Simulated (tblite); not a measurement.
# Molecular dynamics, with input and output: C₈H₄N₂ (part 2 of 3)

The same run, continued: C₈H₄N₂, SMILES N#CC1=C[C@@H]2C(C#N)=C[C@H]12; GFN2-xTB Langevin dynamics, gas phase (tblite 0.8.0). 

Geometry of the input (Å):
```
N  3.5793  -0.3719  -1.4792
C  2.5836  -0.3918  -0.9085
C  1.3785  -0.3804  -0.2048
C  0.4951  -1.2991  0.2168
C  -0.4482  -0.2835  0.8012
C  -1.3910  0.3271  -0.2326
C  -2.6845  -0.0499  -0.5974
N  -3.7497  -0.3774  -0.8722
C  -0.5054  1.2554  -0.6280
C  0.5650  0.7975  0.3248
H  0.4299  -2.3674  0.1423
H  -0.8018  -0.3996  1.8186
H  -0.5076  2.0237  -1.3773
H  1.0560  1.5167  0.9691
```

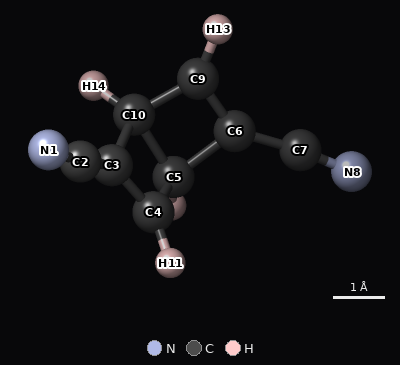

The geometry at step 21 of the log (ball-and-stick view, seen at a tilt; atoms are numbered from 1 in the order of the input).

Trajectory as extended XYZ, continued:
```
14
Properties=species:S:1:pos:R:3:forces:R:3 step=13 time_fs=325.0 energy=-674.81573 temperature=443.8
N     3.2739    0.2104   -1.9030    1.9379   0.7884  -1.3939
C     2.3566   -0.2089   -1.3912   -1.4357  -0.7095   1.2067
C     1.3070   -0.5467   -0.5590    0.4872   2.0985   1.4798
C     0.5351   -1.5398   -0.1706   -0.5193  -0.3286  -0.3351
C    -0.2732   -0.7388    0.7681   -0.6977   0.7847   0.8460
C    -1.3232    0.2460    0.0614    1.9589  -0.0865   1.0635
C    -2.6369    0.0956   -0.3214    0.3472  -0.2536   0.0777
N    -3.7161   -0.0676   -0.6597   -0.8466  -0.0631  -0.2144
C    -0.4229    1.2690   -0.0213   -0.1411  -2.1283   1.4981
C     0.7152    0.4327    0.5912    0.0877   0.9540  -2.6116
H     0.5114   -2.5273   -0.5173   -0.3946  -1.0478  -0.2650
H    -0.4186   -1.0922    1.8007   -0.5735   0.0593  -0.6228
H    -0.5912    2.3062   -0.1035    0.2374   0.6256  -0.6101
H     1.4367    0.9455    1.2440   -0.4477  -0.6930  -0.1191
14
Properties=species:S:1:pos:R:3:forces:R:3 step=14 time_fs=350.0 energy=-674.66421 temperature=363.4
N     3.3086    0.1834   -2.0406    0.1468  -0.1986   0.0120
C     2.4925   -0.2982   -1.3894    0.4204   0.1900  -0.6443
C     1.4315   -0.6294   -0.5968   -2.1991   1.4257   1.6583
C     0.4733   -1.4782   -0.2247   -1.0357  -3.8369  -0.9775
C    -0.2732   -0.6644    0.7524   -0.5192   0.2287   0.6128
C    -1.3875    0.3227    0.2942    1.5672   0.1438  -1.3119
C    -2.7026    0.1172   -0.1487    0.3156   0.0595   0.7347
N    -3.7698   -0.0829   -0.5165   -0.1150  -0.0215  -0.1044
C    -0.4596    1.2761   -0.0570   -0.0179  -1.7504  -0.2660
C     0.7217    0.4303    0.3746   -0.1080   0.8313  -0.4187
H     0.1899   -2.5921   -0.3883    0.9143   1.8857  -0.2166
H    -0.3623   -1.1777    1.7213   -0.0824   0.5602  -0.1635
H    -0.4218    2.2010   -0.5914   -0.3689   0.1770   0.0777
H     1.3355    0.9547    1.0443    1.0820   0.3055   1.0073
14
Properties=species:S:1:pos:R:3:forces:R:3 step=15 time_fs=375.0 energy=-674.91118 temperature=638.1
N     3.2884   -0.0266   -2.0994   -0.4396  -0.0569   0.3769
C     2.3611   -0.2335   -1.4438    1.7350   0.1556  -1.7386
C     1.2811   -0.4571   -0.6495    0.4709   0.6754   0.4980
C     0.4984   -1.4694   -0.3257   -2.1179  -0.3453   1.1286
C    -0.2228   -0.6028    0.7867    0.5879  -0.4610  -1.9381
C    -1.2764    0.2476    0.1525   -0.4328   1.1356   0.3875
C    -2.6438    0.0900    0.1328   -0.8112  -0.7509  -1.3937
N    -3.7022   -0.1900   -0.2231   -0.2852   0.2063   0.5959
C    -0.4827    1.2630   -0.2149    0.7324   0.4423   0.0674
C     0.7533    0.5613    0.3401   -0.5824  -0.3521   0.4548
H     0.1834   -2.4235   -0.7867    0.5630   0.8153   0.5970
H    -0.5432   -1.0173    1.7143    0.5671  -0.1816   0.6925
H    -0.5780    2.2398   -0.7201   -0.0242  -0.9832   0.4007
H     1.3955    1.1429    0.9983    0.0371  -0.2995  -0.1288
14
Properties=species:S:1:pos:R:3:forces:R:3 step=16 time_fs=400.0 energy=-674.76672 temperature=374.7
N     3.3636   -0.1703   -2.1992   -0.4344   0.1470  -0.0090
C     2.3678   -0.1943   -1.6239   -0.3446  -0.3086   0.6354
C     1.2709   -0.3358   -0.7315    0.7354  -1.0004   0.5690
C     0.5315   -1.4069   -0.3123    0.0765   5.1252   1.6467
C    -0.2196   -0.5093    0.8067    1.7508  -1.6987  -1.7340
C    -1.3050    0.2678    0.1886   -0.7220   0.4489  -0.7471
C    -2.6669   -0.0523    0.0689   -1.2561   0.2196   0.3830
N    -3.8103   -0.2436    0.1078    1.4721   0.0925  -0.2219
C    -0.4888    1.2447   -0.2534    0.0267  -0.1579   0.6251
C     0.7592    0.6157    0.3362   -1.0812   0.2912   0.1224
H     0.7085   -2.3783   -0.4438   -0.1661  -3.2671  -0.5914
H    -0.3622   -0.8554    1.7978    0.2027  -0.5181   0.6787
H    -0.6229    2.0561   -0.9099   -0.0714   0.7265  -0.3658
H     1.3902    1.0914    1.1096   -0.1884  -0.1000  -0.9911
14
Properties=species:S:1:pos:R:3:forces:R:3 step=17 time_fs=425.0 energy=-674.87665 temperature=400.7
N     3.2890   -0.1447   -2.3735   -0.1755  -0.2058   0.3580
C     2.4910   -0.2633   -1.5540   -0.4187   0.6606   0.1338
C     1.4318   -0.2951   -0.6031    0.9636  -1.5829  -1.8207
C     0.6414   -1.3454   -0.2649   -0.6506  -0.7144  -0.7063
C    -0.1389   -0.5404    0.7035    0.0246   1.3571   1.8887
C    -1.3354    0.2085    0.1375   -1.1262   0.1252   0.0119
C    -2.7331   -0.0499    0.1526   -1.9915  -1.1883   0.7387
N    -3.8571   -0.3573    0.3023    3.0104   0.9735  -0.5720
C    -0.6396    1.2708   -0.2838    0.6098  -0.7969  -0.4826
C     0.7306    0.7075    0.1982   -1.7255   0.7074   1.6834
H     0.3213   -2.3220   -0.7162    0.9258   1.0533   0.6690
H    -0.1228   -0.7171    1.8351   -0.1684  -0.1955  -1.6554
H    -0.9701    2.1037   -0.8845    0.4606   0.0853   0.2513
H     1.1928    1.3730    0.9411    0.2616  -0.2784  -0.4978
14
Properties=species:S:1:pos:R:3:forces:R:3 step=18 time_fs=450.0 energy=-674.85846 temperature=409.9
N     3.2726   -0.2190   -2.4510   -0.6937   0.5540   1.6140
C     2.5464   -0.0723   -1.5555   -0.6139  -0.7727  -1.3694
C     1.4077   -0.1884   -0.6885    2.4515   0.3643  -1.6810
C     0.6948   -1.2340   -0.3199   -0.1425  -3.9003  -1.0511
C    -0.1299   -0.5630    0.6610   -0.4315   2.2136   0.9907
C    -1.3796    0.1813    0.1369    0.4795   0.2326   0.0113
C    -2.7081   -0.2426    0.3315    1.7916   1.0884  -0.7930
N    -3.8174   -0.4411    0.4666   -1.5786  -0.5793   0.3348
C    -0.7140    1.2672   -0.3472    0.4801  -1.0124   0.8774
C     0.6688    0.7309    0.1733   -1.5980   1.4732   1.1308
H     0.6439   -2.3147   -0.5939    0.2641   1.1055   0.0614
H    -0.1048   -0.9824    1.6811   -0.2005   0.4954  -0.4612
H    -0.9466    2.2360   -0.8118    0.0407  -0.9839   0.2618
H     1.2283    1.4403    0.7909   -0.2487  -0.2784   0.0734
14
Properties=species:S:1:pos:R:3:forces:R:3 step=19 time_fs=475.0 energy=-674.48019 temperature=372.9
N     3.3636   -0.1828   -2.3606   -0.7875   0.1984  -0.0974
C     2.3767   -0.0682   -1.7790   -0.4805   0.2337   2.2144
C     1.3633   -0.1099   -0.7017    1.0815  -0.1752  -1.9597
C     0.7016   -1.2346   -0.3730    0.2068   3.0233   1.7802
C    -0.0552   -0.5083    0.7222   -1.7113   0.0395  -1.5885
C    -1.3610    0.0877    0.1201    0.8375   0.8588  -0.3803
C    -2.7029   -0.2133    0.2180   -0.1456  -0.8359   0.5730
N    -3.7503   -0.5248    0.5711   -0.3916   0.0673  -0.2703
C    -0.7587    1.1881   -0.3620    2.4804  -0.5011   1.5088
C     0.6227    0.7870    0.3330    0.1781   0.4345  -3.3511
H     0.8173   -2.2014   -0.6430   -0.0729  -2.4471  -0.6984
H    -0.1389   -0.8188    1.6921    0.0152  -1.1141   2.2370
H    -0.8833    1.9731   -1.0606   -0.5209   0.3899  -0.0731
H     1.2854    1.4635    0.8755   -0.6892  -0.1720   0.1055
14
Properties=species:S:1:pos:R:3:forces:R:3 step=20 time_fs=500.0 energy=-674.82261 temperature=526.9
N     3.2262   -0.1398   -2.3810    1.3613   0.3394  -1.0511
C     2.3953    0.0261   -1.6196   -0.5321  -0.6922  -0.0444
C     1.3536   -0.1652   -0.7600   -1.6893  -1.6153   2.0620
C     0.7156   -1.2934   -0.2452    0.5693   0.4574  -1.5103
C    -0.1376   -0.4727    0.6785    0.1300  -0.5779   0.6736
C    -1.3640    0.1948    0.0515    0.1475  -1.2641   0.2956
C    -2.6232   -0.3109    0.2136   -2.2650  -0.0673   0.2669
N    -3.6895   -0.6460    0.5170    0.9910   0.0790  -0.4153
C    -0.6744    1.2608   -0.2736    0.4606   2.3010  -1.3132
C     0.6295    0.7591    0.2024    1.7313   1.1671   0.4285
H     0.7061   -2.3525   -0.6298   -0.0638   1.3903   0.7870
H    -0.3861   -0.6189    1.7228    0.6583  -0.6523   0.1414
H    -0.8423    2.1915   -0.7874   -0.3815  -0.0159   0.0208
H     1.3410    1.4438    0.7675   -1.1177  -0.8491  -0.3416
14
Properties=species:S:1:pos:R:3:forces:R:3 step=21 time_fs=525.0 energy=-674.57415 temperature=634.9
N     3.2139    0.0250   -2.4438    0.0400  -0.2865  -0.2158
C     2.3831   -0.1963   -1.6765    1.8330   0.9907  -1.4635
C     1.4801   -0.2369   -0.7008   -5.0325  -0.8534   3.2783
C     0.6340   -1.2064   -0.1896    1.9374  -2.0755  -2.1704
C    -0.1430   -0.4541    0.7476   -0.2389   0.6312   2.0652
C    -1.3506    0.2425    0.1364   -0.7576  -0.3881   0.3789
C    -2.6507   -0.2772    0.2128   -0.8014  -0.3026   0.1321
N    -3.6712   -0.8014    0.3737    1.0658   0.6310  -0.2626
C    -0.6522    1.3187   -0.2570   -2.1654   0.0510  -1.1108
C     0.6303    0.8051    0.1818    2.4591   0.1439   1.5004
H     0.5173   -2.2775   -0.4582    0.3057   0.8041   0.2325
H    -0.3177   -0.8948    1.8414    0.6671   1.2390  -2.1063
H    -1.0691    2.2005   -0.7213    0.6467   0.0230  -0.1497
H     1.2000    1.5363    0.7840    0.0410  -0.6076  -0.1081
14
Properties=species:S:1:pos:R:3:forces:R:3 step=22 time_fs=550.0 energy=-674.50098 temperature=437.8
N     3.1106    0.1001   -2.4641   -1.5544  -0.5564   2.1582
C     2.3701   -0.1455   -1.5880    1.5639   0.3831  -2.5186
C     1.3846   -0.3631   -0.6484   -0.6062   1.5563   1.3070
C     0.6304   -1.3190   -0.0771    0.5549   2.0174  -0.1974
C    -0.0702   -0.3803    0.8527   -1.6746  -0.2387   0.3808
C    -1.3541    0.3237    0.2276    0.5583  -0.5956  -0.2066
C    -2.7019   -0.2073    0.1389    4.6664   1.9969   0.3909
N    -3.6081   -0.8717    0.1198   -2.8245  -1.5420  -0.1264
C    -0.5818    1.2926   -0.3845   -2.7237  -2.1512   1.4471
C     0.6682    0.8070    0.2399    0.3625  -2.1278  -2.2556
H     0.5987   -2.3463   -0.1573   -0.1349  -1.5980  -0.2372
H     0.0808   -0.7122    1.9046   -0.7616   0.6093  -0.5596
H    -1.0765    1.9936   -1.0063    0.8334   0.8243  -0.5048
H     1.1257    1.4493    0.8935    1.7403   1.4224   0.9223
14
Properties=species:S:1:pos:R:3:forces:R:3 step=23 time_fs=575.0 energy=-674.65185 temperature=572.1
N     3.0206    0.0581   -2.4374   -0.3664   0.3090   0.3050
C     2.2361   -0.0725   -1.6064    0.1531  -1.4980   0.0846
C     1.3230   -0.3793   -0.5634    2.2506   2.7799  -2.4197
C     0.6723   -1.2772    0.0973   -2.1193  -3.5525   0.7141
C    -0.0978   -0.2670    0.9529    0.0809  -0.1458  -4.3291
C    -1.3113    0.2851    0.2119    0.9185  -0.3378   0.8755
C    -2.5650   -0.2775    0.2255   -0.0507   0.2738  -0.8824
N    -3.5379   -0.8076   -0.0539   -0.9999  -0.4634   0.2830
C    -0.5751    1.1700   -0.4855   -2.5164   0.7318  -0.6433
C     0.6808    0.7933    0.1369    0.5651  -0.3571   0.7348
H     0.4970   -2.3882   -0.0602    0.4964   1.5704   0.4849
H    -0.0400   -0.4339    1.9243   -0.0712  -0.3577   4.1855
H    -0.9833    1.8395   -1.2453    0.8410  -0.0966   0.2484
H     1.3030    1.4715    0.6372    0.8185   1.1438   0.3586
14
Properties=species:S:1:pos:R:3:forces:R:3 step=24 time_fs=600.0 energy=-674.67396 temperature=362.0
N     2.8592    0.0349   -2.4962    2.3355   0.5843  -3.1240
C     2.2195   -0.3489   -1.6573   -2.2271   0.3508   3.1897
C     1.3799   -0.2893   -0.5280    0.4036  -1.1935  -1.1693
C     0.7949   -1.2205    0.2116   -0.5063  -0.7905   1.2565
C    -0.0049   -0.1785    1.0081   -0.3675  -1.4436   0.6120
C    -1.2895    0.2080    0.2589    0.7600  -0.8322   0.8215
C    -2.5450   -0.2930    0.1086   -5.3899  -2.2918  -0.8225
N    -3.6327   -0.7273   -0.1130    4.2043   1.6697   0.9721
C    -0.6379    1.1039   -0.4383    0.7603   2.2014  -1.4420
C     0.6942    0.9045    0.1187    1.4074  -0.8390   1.1281
H     0.8785   -2.3239    0.2938   -0.2235   1.1252  -0.1039
H    -0.1621   -0.3077    2.0910    0.6204   0.3692  -0.4262
H    -0.8414    1.7486   -1.2294   -0.7255   0.8557  -1.0517
H     1.4995    1.5990    0.4054   -1.0517   0.2344   0.1597
14
Properties=species:S:1:pos:R:3:forces:R:3 step=25 time_fs=625.0 energy=-674.64363 temperature=262.4
N     2.8233   -0.0799   -2.6628   -0.6744   0.0524   1.7097
C     2.2789   -0.1674   -1.6396   -0.2974  -0.8477  -0.4416
C     1.4419   -0.3323   -0.4905   -1.1807  -0.8185   0.5703
C     0.8440   -1.2853    0.3596    0.8441   4.9122  -1.8463
C    -0.0020   -0.1807    0.9950   -0.9210  -0.9481   1.9102
C    -1.2732    0.1885    0.2452   -0.3895  -0.5652  -0.2879
C    -2.5286   -0.3860    0.1319   -1.5215   0.2406  -0.2331
N    -3.6358   -0.6270   -0.0945    0.7711  -0.2383   0.3199
C    -0.7334    1.1581   -0.5079    2.0650   0.8472   0.4528
C     0.6314    0.8617    0.1417    2.3080   0.8343  -1.8600
H     0.9353   -2.2945    0.5049    0.1417  -1.7579   0.2264
H    -0.0920   -0.0250    2.1147    0.2158  -0.5414  -1.1950
H    -0.9695    1.9872   -1.1987   -0.1288  -1.1009   0.5565
H     1.4319    1.5907    0.4241   -1.2323  -0.0687   0.1182
14
Properties=species:S:1:pos:R:3:forces:R:3 step=26 time_fs=650.0 energy=-675.10979 temperature=540.1
N     2.8930   -0.2502   -2.5956   -0.6103  -0.1943   0.7493
C     2.2047   -0.2733   -1.6655    1.1944   0.6307  -1.3564
C     1.4005   -0.1749   -0.5567   -0.4960  -0.5746   1.4913
C     0.9030   -1.1109    0.2870    0.5543  -1.7461  -0.8555
C    -0.0005   -0.2040    1.0054    0.3317   1.0680   1.0520
C    -1.2668    0.1075    0.2323   -0.0949   1.5821  -0.3144
C    -2.5868   -0.3133    0.1376    1.8192  -0.0816   0.3444
N    -3.6261   -0.6925   -0.1013   -2.1166  -0.6215  -0.2370
C    -0.7341    1.1573   -0.4409    0.7928  -0.2515  -0.4377
C     0.6548    0.9428    0.1772   -1.1092   0.3293  -1.1293
H     1.0153   -2.2163    0.3352   -0.1215   1.0745  -0.0535
H     0.0378   -0.1150    2.0976   -0.3908  -0.3888  -0.2964
H    -1.0056    1.8109   -1.2918   -0.0150  -0.6123   0.9340
H     1.1483    1.8315    0.5464    0.2618  -0.2140   0.1092
14
Properties=species:S:1:pos:R:3:forces:R:3 step=27 time_fs=675.0 energy=-674.79494 temperature=333.9
N     2.9702   -0.4661   -2.5516   -0.6958   0.5140   0.8100
C     2.2590   -0.2269   -1.6697    1.0134  -0.5977  -1.0834
C     1.4118   -0.1607   -0.5816   -0.4119   1.5251   1.1856
C     0.7995   -1.0613    0.1767   -0.1953  -1.4219   0.8214
C    -0.0619   -0.1850    1.0248    1.2461   1.5848  -2.6410
C    -1.3068    0.2809    0.3210   -0.7711  -0.7541  -1.4392
C    -2.5739   -0.3643    0.1319    0.7044   1.0311   0.3219
N    -3.6230   -0.7612   -0.1085    0.1689  -0.1779   0.1146
C    -0.6801    1.1895   -0.4602   -0.7472  -0.3064   0.6442
C     0.6877    0.9851    0.1778   -2.3319  -1.2074  -0.5285
H     0.8929   -2.1050    0.3257    0.0808  -0.7731  -0.3742
H    -0.1108   -0.2577    2.0512    0.2015  -0.2520   1.9588
H    -1.0891    1.8571   -1.1908    0.2808   0.0919  -0.2130
H     0.9499    1.8827    0.6475    1.4573   0.7436   0.4229
14
Properties=species:S:1:pos:R:3:forces:R:3 step=28 time_fs=700.0 energy=-674.53264 temperature=314.8
N     2.8971   -0.6405   -2.4112    2.3349  -0.7105  -2.6301
C     2.2976   -0.2718   -1.5316   -0.5499   0.3236   0.0004
C     1.3596   -0.1554   -0.5825   -1.1897   1.7383   1.3388
C     0.7821   -1.1289    0.1299   -0.0787   1.7604   0.9717
C     0.0587   -0.1113    0.9634   -1.9360   0.9299  -0.9477
C    -1.2477    0.2550    0.1884   -2.0396  -1.2903   1.5637
C    -2.5507   -0.3018    0.0964   -1.3851  -1.4475  -0.2478
N    -3.5743   -0.8420   -0.0749    2.2585   1.3442   0.4961
C    -0.7938    1.3526   -0.3707    2.0654   0.0983  -1.8594
C     0.6363    1.0841    0.0750    0.6408  -0.1995   0.6532
H     0.7716   -2.1777    0.0940    0.0158  -0.6982   0.0601
H    -0.0038   -0.0573    2.0332    0.1379  -0.2836   0.2310
H    -1.1154    1.9467   -1.2155   -0.1265   0.1649   0.5163
H     1.1645    2.0483    0.3799   -0.1478  -1.7301  -0.1462
```

Cost: the tblite run behind this (14 atoms in its input) took 44 s (wall time) on one thread (processor not recorded).
